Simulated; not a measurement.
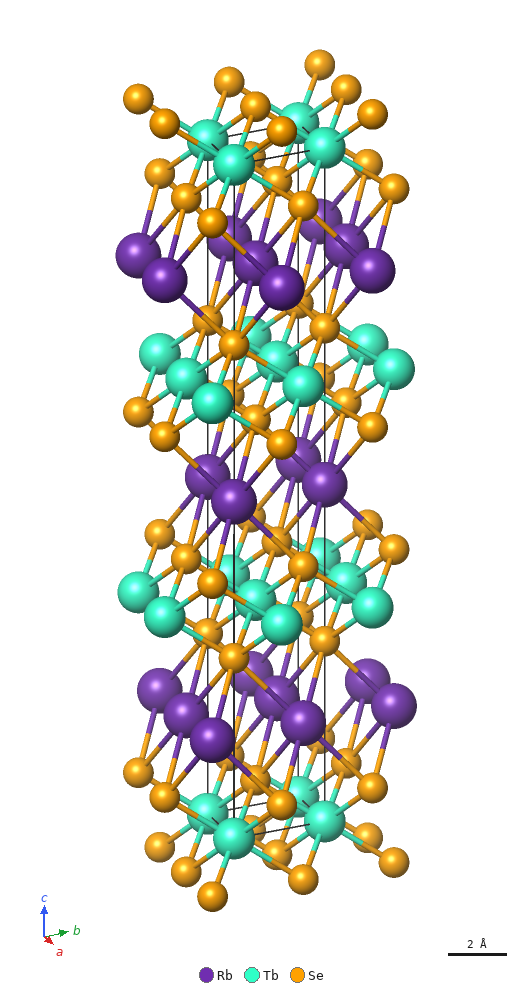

The figure gives a ball-and-stick picture of the atoms, viewed slightly off an axis. The lines enclose the conventional unit cell; boundary atoms appear with their images. Periodic images bonded to atoms of the box are shown as well.

The box has a = 4.25 Å, b = 4.25 Å, c = 23.82 Å, α = 90.00°, β = 90.00°, γ = 120.00°.

Sticks mark Rb–Se up to 4.33 Å, Se–Tb up to 3.67 Å (cut-off distances).

The composition is RbTbSe2.

Q: To which lattice type does it belong?

A: Rhombohedral (trigonal R) lattice; the crystal system is trigonal.

Q: What is the Hermann-Mauguin symbol of the space group?

A: R-3m (No. 166), with Rb on 3b, Tb on 3a and Se on 6c.

Q: What is the name of this structure type?

A: Α-NaFeO₂ type.

Q: What are the neighbours of Tb?

A: Six Se in an octahedral arrangement at about 2.9 Å.

Q: Give the coordination environment of Se.

A: Three Rb and three Tb in a distorted octahedral arrangement (about 3.4 Å to Rb, 2.9 Å to Tb).

Q: Does the bonding give isolated units, chains, sheets or a framework?

A: With all bonds counted the structure is a three-dimensional framework. Leaving out the bonds to Rb, what remains is TbSe2 layers parallel to (001).

Its origin is a structure type known for this compound. The cell was then strained or its atoms displaced on purpose. It was set up as input for a calculation with the program.

The PBEsol fixed-volume relaxation behind this (4 atoms in its input) was stopped at its time limit after 37 s of wall time on 4 threads (processor not recorded). The program was a development build.
